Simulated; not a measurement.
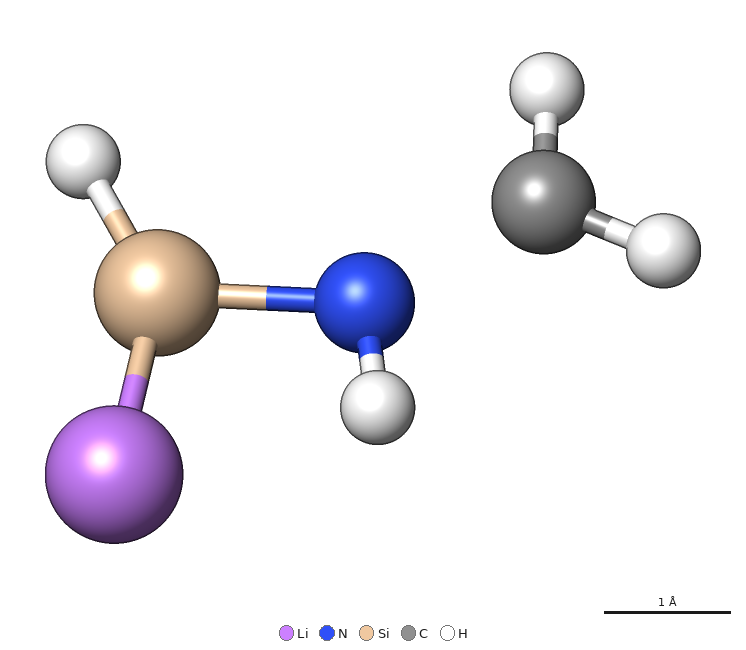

The structure as it stands in the input.

The calculation was set up as follows.

```yaml
crystal:
  periodic: [false, false, false]
  atoms:
    - {symbol: Li, position_ang: [-0.771258, 2.508674, -0.261917]}
    - {symbol: N, position_ang: [-0.121773, 0.076476, 0.120129]}
    - {symbol: Si, position_ang: [0.262619, 1.258374, -0.980870]}
    - {symbol: C, position_ang: [0.208658, -1.545087, 0.509177]}
    - {symbol: H, position_ang: [1.174575, 0.985080, -2.034457]}
    - {symbol: H, position_ang: [-0.776910, 0.567894, 0.728162]}
    - {symbol: H, position_ang: [0.884502, -2.177122, -0.053357]}
    - {symbol: H, position_ang: [-0.273998, -1.995060, 1.368817]}
basis:
  gaussian: {orbitals: def2-SVP}
hamiltonian: {xc: pbe, dispersion: d4}
relax: {f_tol: 0.03, max_steps: 250}
```

Command:

```sh
dft run in.yaml --threads 2 --pin off --events-out ev --progress --plain --max-ram 4352MiB
```

Output (its end):

```
mean field -10660.16264926 eV, -391.7537516424 hartree, gradient 2.5e-5 eV, S^2 0.000000; 2 other end points of the search recorded, 0 dependent functions left out
the calculation of the forces begins
reference -10660.16269703 eV, -391.7537533979 hartree; 17, 17 occupied and 58, 58 virtual orbitals, 894 factors
Total energy: -10660.31932542 eV, -391.7595093852 hartree
Atom 0 at    -0.194859     3.240946    -0.201696 Å, force     0.000943     0.003585     0.000254 eV/Å
Atom 1 at    -0.339690    -0.210130     0.169081 Å, force    -0.013193     0.023677    -0.008118 eV/Å
Atom 2 at    -0.340532     0.986622    -1.218785 Å, force     0.002564    -0.005236    -0.000748 eV/Å
Atom 3 at     0.352091    -1.300185     0.488066 Å, force     0.002942    -0.014439     0.008498 eV/Å
Atom 4 at     1.004416     0.537991    -1.818532 Å, force    -0.000075    -0.000570     0.001877 eV/Å
Atom 5 at    -1.158101    -0.067628     0.777675 Å, force     0.005708    -0.009905     0.001338 eV/Å
Atom 6 at     1.250459    -1.544745    -0.097174 Å, force    -0.002469     0.001614    -0.000729 eV/Å
Atom 7 at     0.012630    -1.963641     1.297050 Å, force     0.003579     0.001274    -0.002372 eV/Å
Dipole moment:    -0.133823     0.816120     0.688169 e Å
```

Timing: the calculation behind this (8 atoms in its input) took 39 s of wall time on 2 threads of Arm Neoverse V1. The host was shared, and the program was a development build.
